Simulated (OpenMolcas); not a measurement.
# CH3Cl3Sn (methyltin trichloride): FNO-MP2/def2-SVPD (RICD fitting, core potential, virtual fraction 0.8)

Aim: the energy change on altering one bond length of CH3Cl3Sn (methyltin trichloride) at FNO-MP2/def2-SVPD (RICD fitting, core potential, virtual fraction 0.8), from 2 runs. 

The calculation is run with OpenMolcas 26.06.

### 1 The structure to begin with

CH3Cl3Sn has 8 atoms, charge 0, and is taken as a singlet. SMILES: `[CH3][Sn]([Cl])([Cl])[Cl]`. Geometry: a GFN2-xTB relaxation, a rough one for these elements and not checked as a minimum.

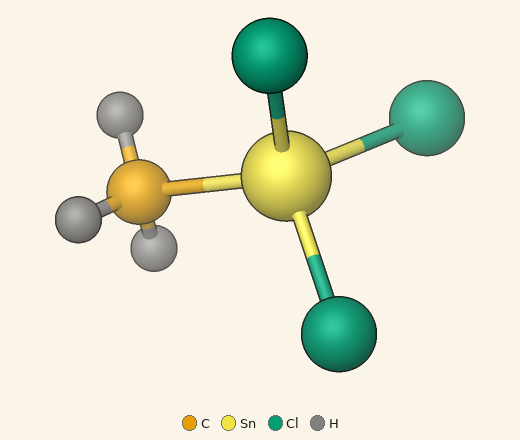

The structure, seen from a chosen angle (carbon amber, tin yellow, chlorine teal, hydrogen grey).

### 2 A single-point energy at FNO-MP2/def2-SVPD (RICD fitting, core potential, virtual fraction 0.8)

The input, job.inp:

```
>>> EXPORT MOLCAS_PRINT=2

&GATEWAY
 BasLib=$CurrDir
 Coord
 8
 angstrom
 C       -0.927320      -0.282410       0.895650
 Sn       0.631880       0.191100      -0.609250
 Cl       2.527290      -1.136720      -0.374740
 Cl      -0.119110      -0.114450      -2.790060
 Cl       1.354450       2.398940      -0.471490
 H       -1.211660      -1.317430       0.754370
 H       -0.492730      -0.122760       1.874280
 H       -1.762800       0.383740       0.721240
 Basis=def2-SVPD
 Group=NoSym
 RICD

&SEWARD

&SCF
 PrOrbitals=0

&MBPT2
 FNOMP2=0.8
 DoMP2
 Frozen=20
```

The basis set def2-SVPD is read from a file made from the Basis Set Exchange's data (not shown).

The run is started by

```sh
$ export MOLCAS_MEM=1860
$ pymolcas job.inp > job.log
```

The log of the run (excerpt; [...] marks lines left out):

```text
--- Start Module: gateway ---
[...]
--- Stop Module: gateway /rc=_RC_ALL_IS_WELL_ ---
[...]
      Basis functions          157
[...]
--- Start Module: scf ---
[...]
       Convergence after  11 Iterations
[...]
::    Total SCF energy                              -1631.1666759034
[...]
      Total spin, S                                     0.0000000000
[...]
      Total electronic charge=   82.000000
      Total            charge=   -0.000000
[...]
      Dipole Moment (debye):
      Origin of the operator (angstrom)=    0.8035    0.2443   -0.7759
                   X= -2.6044E+00               Y= -8.0912E-01               Z=  2.5287E+00           Total=  3.7192E+00
      Quadrupole Moment (debye*angstrom):
[...]
--- Stop Module: scf /rc=_RC_ALL_IS_WELL_ ---
[...]
--- Start Module: mbpt2 ---
[...]
WARNING!
Default frozen orbitals as non valence orbitals is overwritten by user input.
Default values:  16
[...]
       Reference weight ( Cref**2 )         =        0.78352
::    Total MBPT2 energy                            -1631.8618979519
[...]
--- Stop Module: mbpt2 /rc=_RC_ALL_IS_WELL_ ---
[...]
```

It took 12 s on 1 thread of Intel Xeon Platinum 8488C (Sapphire Rapids), shared host; peak memory 0.12 GiB.

### 3 The distorted shape, same level

The input, job.input:

```
* CH3Cl3Sn FNO-MP2

&gateway
  baslib=$CurrDir
  coord
  8
  angstrom
  C       -1.649888      -2.490244       0.757890
  Sn      -0.090688      -2.016734      -0.747010
  Cl       1.804722      -3.344554      -0.512500
  Cl      -0.841678      -2.322284      -2.927820
  Cl       1.354450       2.398940      -0.471490
  H       -1.934228      -3.525264       0.616610
  H       -1.215298      -2.330594       1.736520
  H       -2.485368      -1.824094       0.583480
  basis=def2-SVPD
  group=NoSym
  ricd

&seward

&scf
  prorbitals=0

&mbpt2
  fnomp2=0.8
  domp2
  frozen=20
```

The basis set def2-SVPD is read from a file made from the Basis Set Exchange's data (not shown).

The run is started by

```sh
$ export MOLCAS_MEM=1860
$ pymolcas job.input > job.log
```

The log of the run (excerpt; [...] marks lines left out):

```text
--- Start Module: gateway ---
[...]
--- Stop Module: gateway /rc=_RC_ALL_IS_WELL_ ---
[...]
      Basis functions          157
[...]
--- Start Module: scf ---
[...]
       Convergence after  15 Iterations
[...]
::    Total SCF energy                              -1630.9905780588
[...]
      Total spin, S                                     0.0000000000
[...]
      Total electronic charge=   82.000000
      Total            charge=   -0.000000
[...]
      Dipole Moment (debye):
      Origin of the operator (angstrom)=    0.1863   -1.6416   -0.8936
                   X= -6.9615E+00               Y= -1.3714E+01               Z=  1.8629E+00           Total=  1.5492E+01
      Quadrupole Moment (debye*angstrom):
[...]
--- Stop Module: scf /rc=_RC_ALL_IS_WELL_ ---
[...]
--- Start Module: mbpt2 ---
[...]
WARNING!
Default frozen orbitals as non valence orbitals is overwritten by user input.
Default values:  16
[...]
       Reference weight ( Cref**2 )         =        0.75800
::    Total MBPT2 energy                            -1631.6973631388
[...]
--- Stop Module: mbpt2 /rc=_RC_ALL_IS_WELL_ ---
[...]
```

Run time: 14 s. Hardware: 1 thread of Intel Xeon Platinum 8488C (Sapphire Rapids), shared host; peak memory 0.12 GiB.

### 4 What came out

Level: FNO-MP2/def2-SVPD (RICD fitting, core potential, virtual fraction 0.8), 20 core orbitals frozen.

| quantity | value |
| --- | --- |
| first shape: total energy | -1631.86190 Eh |
| first shape: dipole moment (mean-field density) | 3.72 D |
| first shape: HOMO energy (Hartree–Fock orbitals) | -11.93 eV |
| first shape: LUMO energy (Hartree–Fock orbitals) | 0.91 eV |
| first shape: HOMO–LUMO gap (Hartree–Fock orbitals) | 12.84 eV |
| first shape: correlation energy (20 core orbitals frozen) | -695.2 mEh |
| distorted shape: total energy | -1631.69736 Eh |
| distorted shape: dipole moment (mean-field density) | 15.49 D |
| distorted shape: HOMO energy (Hartree–Fock orbitals) | -8.27 eV |
| distorted shape: LUMO energy (Hartree–Fock orbitals) | -3.71 eV |
| distorted shape: HOMO–LUMO gap (Hartree–Fock orbitals) | 4.56 eV |
| distorted shape: correlation energy (20 core orbitals frozen) | -706.8 mEh |
| energy change with the Sn2–Cl5 bond stretched from 2.327 to 4.654 Å | 4.477 eV |

**Reading.** One bond (distorted shape) is far stretched, which a spin-restricted single reference describes badly; perturbation theory on it can break down and give far too much correlation. With the Sn2–Cl5 bond stretched from 2.327 to 4.654 Å the energy rises by 4.48 eV (432 kJ/mol). The first shape isn't relaxed at this level, so the change isn't measured from a minimum. A restricted reference can't describe the breaking bond well at this length.
